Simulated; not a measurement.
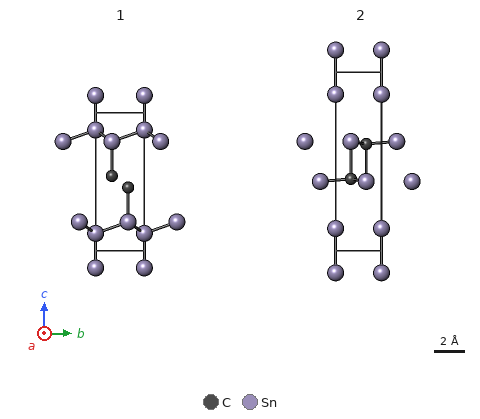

Two geometries of crystalline Sn2C (a generated structure, set up in P-3m1), drawn at one scale. One is the start of a relaxation, the other its converged end. The picture is a ball-and-stick view of the cell of the calculation, seen along the a axis.

The calculation used an electronic-structure code, DFT, PBE, plane waves, PAW. Set-up: plane-wave cutoff 420 eV; k-point mesh 12 × 12 × 4; occupations fermi dirac; smearing width 0.02 eV; no spin polarisation; cell and atoms relaxed; force threshold 0.005 eV/Å.

Which geometry has the lower energy?

Answer. Structure 2 is the relaxed one. Over 20 accepted moves (24 points after the start) the energy falls by 1992 meV per atom. Largest force component: 7.6 eV/Å at the start, 0.00079 eV/Å at the end. The pressure goes from 40.53 to 0.01 GPa. The line search rejected the trial step at point 19 of the run, counted from 0. At 3 points the geometry stayed and the basis and grid were re-selected for the new cell (energy shift of 17.1 meV per atom at most each time). The largest moves relative to the cell, 2.19 Å, are those of Sn atoms. By element the largest moves are Sn 2.19 Å, C 1.70 Å. The volume changes by +14.6 %, with a = b 3.854 → 3.627 Å (−5.9 %), c 9.440 → 12.216 Å (+29.4 %). Among the contacts that change: C–Sn 3.854 → 2.102 Å, Sn–Sn 2.360 → 3.843 Å, Sn–Sn 2.360 → 3.032 Å, C–Sn 2.360 → 2.565 Å. New near contacts form, among them: C–Sn (3.85 → 2.10 Å). Near contacts open, among them: Sn–Sn (2.36 → 3.84 Å). The space group stays P-3m1 (No. 164).

Run time: the PBE relaxation behind this (6 atoms in its input) took 72 s of wall time on 4 threads of AMD EPYC 9B14 (Zen 4), with a peak memory of 0.74 GiB. The command was `dft run input.yaml --threads 4 --pin off --max-ram 6451MiB --backend cpu --events-out ev --progress --plain --runs-dir out`. The host was shared, so the time is rough. The program was a development build.
